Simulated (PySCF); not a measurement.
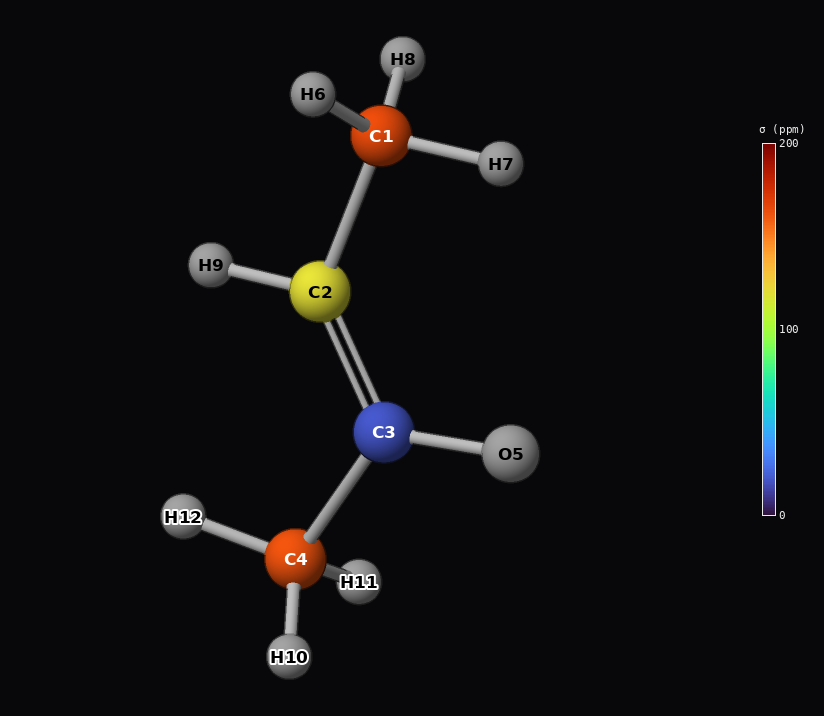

Atoms are coloured by their isotropic NMR shieldings (C only, the others grey). State: charge −1, singlet. Geometry: a frame of a GFN2-xTB molecular-dynamics simulation, not a minimum. Method: GIAO PBE0/pcSseg-1 NMR shielding, non-relativistic, gas phase (PySCF 2.14.0).

### Which C atom is the most shielded (lowest chemical shift)?

C1 (164.4 ppm).

### Which C atom is the least shielded (highest chemical shift)?

C3 (19.2 ppm).

### How wide is the range of C shifts?

145.2 ppm.

List the isotropic NMR shieldings of the C atoms.

| atom | σ (ppm) |
| --- | --- |
| C1 | 164.4 |
| C2 | 119.6 |
| C3 | 19.2 |
| C4 | 162.4 |

Time and hardware: the PBE0/pcSseg-1 NMR shielding run behind this (12 atoms in its input) needed 12 s (wall time) on one thread (processor not recorded).
